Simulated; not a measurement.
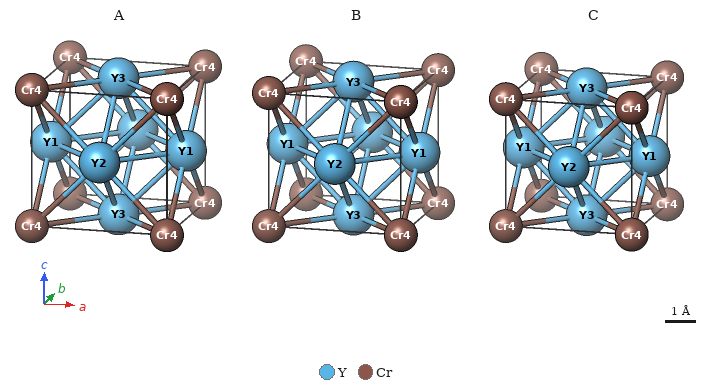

3 geometries from one relaxation of crystalline Y3Cr (built on the Cu3Au (L1_2)_221 type) (coarse preliminary run), in shuffled order. Style: ball-and-stick. Shown: the cell of the calculation, slightly off an axis.

Case: Cu3Au (L1_2) type (Pm-3m, No. 221).

The calculation used DFT PBE, scalar-relativistic, plane waves, PAW. Set-up: plane-wave cutoff 420 eV; k-point mesh 4 × 4 × 4; occupations gaussian; smearing width 0.1 eV; collinear spin; cell and atoms relaxed; force threshold 0.04 eV/Å; at most 70 steps.

Order the frames from highest to lowest energy.

Answer. C, B, A. They are steps 0, 1, 3, at +184 meV per atom, +23.7 meV per atom relative to the last. After 2 accepted moves (3 points after the start) the energy has fallen by 184 meV per atom. All forces vanish by symmetry, so only the cell relaxes. Pressure: 12.21 GPa at the start and 0.26 GPa at the end. The SCF was repeated once at an unchanged geometry on a basis and grid sized afresh for the cell, which shifted the energy by 2.5 meV per atom at most. The atoms keep their places relative to the cell (all moves are under 0.005 Å). Cell: a = b = c 4.478 → 4.807 Å (+7.3 %). Volume +23.7 %. Some distances before and after: Y1–Y2 3.166 → 3.399 Å, Y1–Cr4 3.166 → 3.399 Å. The space group stays Pm-3m (No. 221).

The PBE cell relaxation behind this (4 atoms in its input) took 18 s on one thread of Arm Neoverse V2, with a peak memory of 0.4 GiB. Launch command: `dft run input.yaml --threads 1 --pin off --max-ram 2560MiB --backend cpu --events-out ev --progress --plain --runs-dir out`. The host was shared, and the program was a development build.
